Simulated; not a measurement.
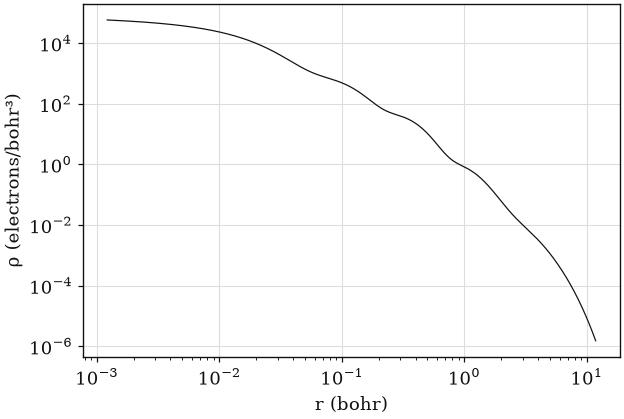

Atomic niobium (Nb) in the configuration [Kr] 4d3 5s1 5p1 (open shells shared over both j by 2j + 1). Theory: Dirac Kohn-Sham, LDA (Slater exchange, Perdew-Wang correlation), spin-unpolarised, spherical densities, finite nucleus (computed with the in-house radial solver).

The plot shows the electron density ρ(r) on a logarithmic scale.

**Describe it and give its main numbers.**

The density falls from 59000 electrons/bohr³ at the inner end (r = 0.0012 bohr) to 0.001 at r = 5.12 bohr, a common measure of the size of an atom or ion. The highest occupied orbital, 5p3/2 (⟨r⟩ = 4.75 bohr, −2.15 eV), is also the most diffuse and sets the fall-off far out: over the last part drawn ln ρ falls by 0.95 per bohr, against 2√(−2ε) = 0.79 for the pure exponential. The steps in the slope mark the shells; the radial density has its minima at 0.052, 0.23 and 0.94 bohr.

Timing: the run behind this took 0.17 s of wall time on one thread of Arm Neoverse N1. The host was shared, so the time is rough.
